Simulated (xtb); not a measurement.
# C2H4BBrCl− (SMILES Cl/C=C/[BH2-]Br) at GFN2-xTB

Aim: the vertical ionisation energy of C2H4BBrCl− at GFN2-xTB, from 2 runs. 

The results are computed with xtb 6.7.1.

4 further runs of the same task are left out: 4 set aside as unsound or not needed.

## (1) The structure to begin with

C2H4BBrCl− has 9 atoms, charge -1, and is taken as a singlet. SMILES: `Cl/C=C/[BH2-]Br`. The coordinates come from a GFN2-xTB relaxation. This is one conformer, not always the lowest.

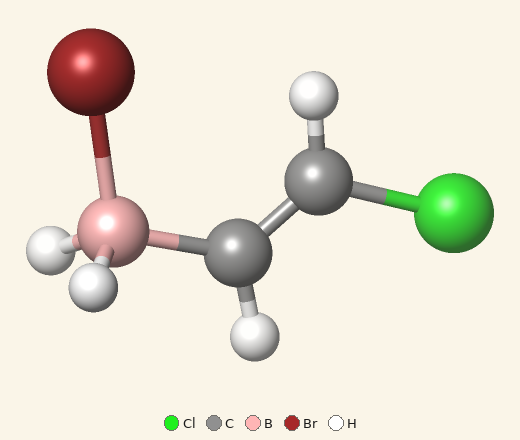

Viewed from a chosen angle; chlorine green, carbon grey, boron pink, bromine red, hydrogen white.

## (2) Energy and forces at GFN2-xTB

File coord:

```
$coord
      4.763470436867      0.835372330652     -2.997407989836  cl
      1.721124759787      0.977082892738     -1.600957075522  c
      0.908353553585     -0.665278082175      0.066140414362  c
     -1.808656873879     -0.681416343279      1.432714758646  b
     -4.008638233646      2.170520529484      0.152122953032  br
      0.683476144755      2.568629132159     -2.333641688562  h
      2.165456063470     -2.187887112569      0.635836149153  h
     -1.537745736653     -0.380893197680      3.677104682342  h
     -2.886877908807     -2.636130149330      0.968106693646  h
$end
```

Command:

```
$ xtb coord --grad -c -1 --json > coord.out
```

Standard output:

```text
* xtb version 6.7.1
[...]
          :  # basis functions                  36          :
[...]
          :  # electrons                        30          :
[...]
          :  Hamiltonian                  GFN2-xTB          :
[...]
          :  net charge                         -1          :
          :  unpaired electrons                  0          :
[...]
   *** convergence criteria satisfied after 17 iterations ***
[...]
         ::                     SUMMARY                     ::
         :::::::::::::::::::::::::::::::::::::::::::::::::::::
         :: total energy             -16.458999524914 Eh    ::
         :: gradient norm              0.000887076516 Eh/a0 ::
         :: HOMO-LUMO gap              4.242771340878 eV    ::
         ::.................................................::
         :: SCC energy               -16.583944142597 Eh    ::
         :: -> isotropic ES            0.138408324898 Eh    ::
         :: -> anisotropic ES         -0.011305729970 Eh    ::
         :: -> anisotropic XC         -0.024298399602 Eh    ::
         :: -> dispersion             -0.007880315102 Eh    ::
         :: repulsion energy           0.124944617684 Eh    ::
         :: add. restraining           0.000000000000 Eh    ::
         :: total charge              -1.000000000000 e     ::
         :::::::::::::::::::::::::::::::::::::::::::::::::::::
[...]
        15        2.0000           -0.2130349              -5.7970 (HOMO)
        16                         -0.0571159              -1.5542 (LUMO)
[...]
     #   Z          covCN         q      C6AA      α(0)
     1  17 cl       0.917    -0.316   109.278    15.993
     2   6 c        2.797     0.036    27.191     8.542
     3   6 c        2.848    -0.113    30.865     9.105
     4   5 b        3.581     0.280    17.537     6.889
     5  35 br       0.860    -0.483   198.698    22.727
     6   1 h        0.926     0.038     2.470     2.458
     7   1 h        0.925    -0.014     3.311     2.846
     8   1 h        0.923    -0.214    11.893     5.393
     9   1 h        0.923    -0.214    11.922     5.400
[...]
molecular dipole:
                 x           y           z       tot (Debye)
 q only:        0.825      -0.618       0.119
   full:        1.904      -1.691       0.475       6.585
molecular quadrupole (traceless):
[...]
          | TOTAL ENERGY              -16.458999524914 Eh   |
          | GRADIENT NORM               0.000887076516 Eh/α |
          | HOMO-LUMO GAP               4.242771340878 eV   |
           -------------------------------------------------
[...]
```

Standard error:

```text
normal termination of xtb
```

It took 0.048 s on 1 thread of Intel Xeon Platinum 8488C (Sapphire Rapids), shared host.

## (3) Doublet neutral C2H4BBrCl, same level

File input.inp:

```
$chrg 0
$spin 1
$end
```

File coord:

```
$coord angs
     2.5207200     0.4420600    -1.5861600  Cl
     0.9107800     0.5170500    -0.8471900  C
     0.4806800    -0.3520500     0.0350000  C
    -0.9571000    -0.3605900     0.7581600  B
    -2.1212800     1.1485900     0.0805000  Br
     0.3616800     1.3592600    -1.2349100  H
     1.1459100    -1.1577800     0.3364700  H
    -0.8137400    -0.2015600     1.9458400  H
    -1.5276700    -1.3949800     0.5123000  H
$end
```

Command:

```
$ xtb --grad --gfn 2 --input input.inp -- coord | tee run.log
```

Standard output:

```text
* xtb version 6.7.1
[...]
          :  # basis functions                  36          :
[...]
          :  # electrons                        29          :
[...]
          :  Hamiltonian                  GFN2-xTB          :
[...]
          :  net charge                          0          :
          :  unpaired electrons                  1          :
[...]
   *** convergence criteria satisfied after 20 iterations ***
[...]
         ::                     SUMMARY                     ::
         :::::::::::::::::::::::::::::::::::::::::::::::::::::
         :: total energy             -16.144138264391 Eh    ::
         :: gradient norm              0.054254362271 Eh/a0 ::
         :: HOMO-LUMO gap              4.635681458602 eV    ::
         ::.................................................::
         :: SCC energy               -16.269082882078 Eh    ::
         :: -> isotropic ES            0.028307590553 Eh    ::
         :: -> anisotropic ES         -0.002996423808 Eh    ::
         :: -> anisotropic XC         -0.003767199401 Eh    ::
         :: -> dispersion             -0.006167426194 Eh    ::
         :: repulsion energy           0.124944617687 Eh    ::
         :: add. restraining           0.000000000000 Eh    ::
         :: total charge               0.000000000000 e     ::
         :::::::::::::::::::::::::::::::::::::::::::::::::::::
[...]
        15        1.0770           -0.4097479             -11.1498 (HOMO)
        16                         -0.2393897              -6.5141 (LUMO)
[...]
     #   Z          covCN         q      C6AA      α(0)
     1  17 Cl       0.917    -0.114   102.687    15.503
     2   6 C        2.797     0.056    26.738     8.471
     3   6 C        2.848    -0.092    30.290     9.020
     4   5 B        3.581     0.204    18.598     7.095
     5  35 Br       0.860    -0.161   189.298    22.183
     6   1 H        0.926     0.088     1.896     2.153
     7   1 H        0.925     0.057     2.229     2.334
     8   1 H        0.923    -0.019     3.411     2.888
     9   1 H        0.923    -0.020     3.434     2.898
[...]
molecular dipole:
                 x           y           z       tot (Debye)
 q only:        0.018      -0.306       0.255
   full:        0.915      -0.813       0.232       3.167
molecular quadrupole (traceless):
[...]
          | TOTAL ENERGY              -16.144138264391 Eh   |
          | GRADIENT NORM               0.054254362271 Eh/α |
          | HOMO-LUMO GAP               4.635681458602 eV   |
           -------------------------------------------------
[...]
```

Standard error:

```text
normal termination of xtb
```

Wall time 0.043 s (1 thread of Intel Xeon Platinum 8488C (Sapphire Rapids), shared host).

## (4) What came out

At GFN2-xTB:

| quantity | value |
| --- | --- |
| singlet C2H4BBrCl−: total energy | -16.45900 Eh |
| singlet C2H4BBrCl−: HOMO energy | -5.80 eV |
| singlet C2H4BBrCl−: LUMO energy | -1.55 eV |
| singlet C2H4BBrCl−: HOMO–LUMO gap | 4.24 eV |
| singlet C2H4BBrCl−: dispersion energy | -20.69 kJ/mol |
| singlet C2H4BBrCl−: largest force on an atom | 0.029 eV/Å |
| singlet C2H4BBrCl−: mean polarisability (D4 model) | 79.4 bohr³ |
| doublet neutral C2H4BBrCl: total energy | -16.14414 Eh |
| doublet neutral C2H4BBrCl: dipole moment | 3.17 D |
| doublet neutral C2H4BBrCl: HOMO energy (partly filled) | -11.15 eV |
| doublet neutral C2H4BBrCl: LUMO energy | -6.51 eV |
| doublet neutral C2H4BBrCl: dispersion energy | -16.19 kJ/mol |
| doublet neutral C2H4BBrCl: largest force on an atom | 1.881 eV/Å |
| doublet neutral C2H4BBrCl: mean polarisability (D4 model) | 72.5 bohr³ |
| vertical detachment energy (to the doublet neutral) | 8.568 eV |

**Reading.** The vertical ionisation energy comes to 8.57 eV (198 kcal/mol). No empirical shift is applied, and without it xTB methods put this difference several eV too high. Mulliken charges (singlet C2H4BBrCl−) run from -0.48 on Br5 to +0.28 on B4. Mulliken charges (doublet neutral C2H4BBrCl) run from -0.16 on Br5 to +0.20 on B4.
